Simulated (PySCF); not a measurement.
```xyz
12
charge 0, multiplicity 1
C     1.4921    1.6198   -0.6428
C     0.5051    0.4444   -0.3245
C     0.5200   -0.5846    0.5445
C    -0.8689   -1.0191    0.2138
C    -0.9755    0.3550   -0.3677
O    -1.9304    1.0936   -0.4855
H     0.7939    2.3946   -0.3119
H     1.6941    1.7168   -1.7065
H     2.5312    1.5196   -0.1001
H     1.2109   -1.2021    1.0868
H    -0.7554   -1.8761   -0.3539
H    -1.3734   -1.4248    1.0962
```

Geometry: a frame of a GFN2-xTB molecular-dynamics simulation, not a minimum.

Describe the molecule in this file.

Formula C₅H₆O. SMILES: `CC1=CCC1=O`. Independent rings (smallest set): 1 of 4 members. Among its groups: ketone, alkene.

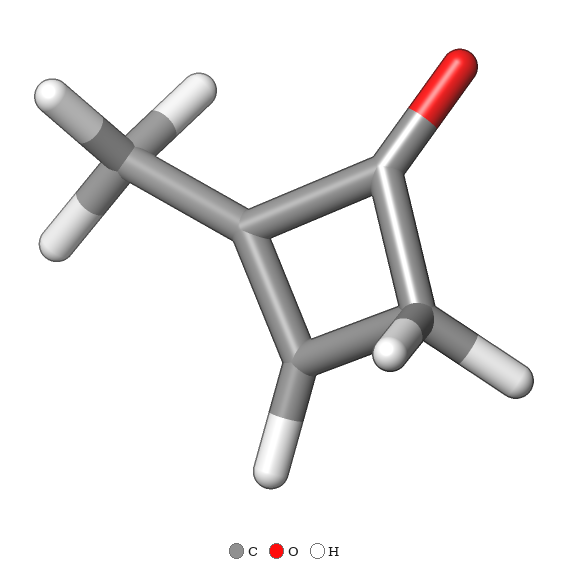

The PBE0/pcSseg-1 NMR shielding run behind this (12 atoms in its input) took 28 s (wall time) on one thread (processor not recorded).
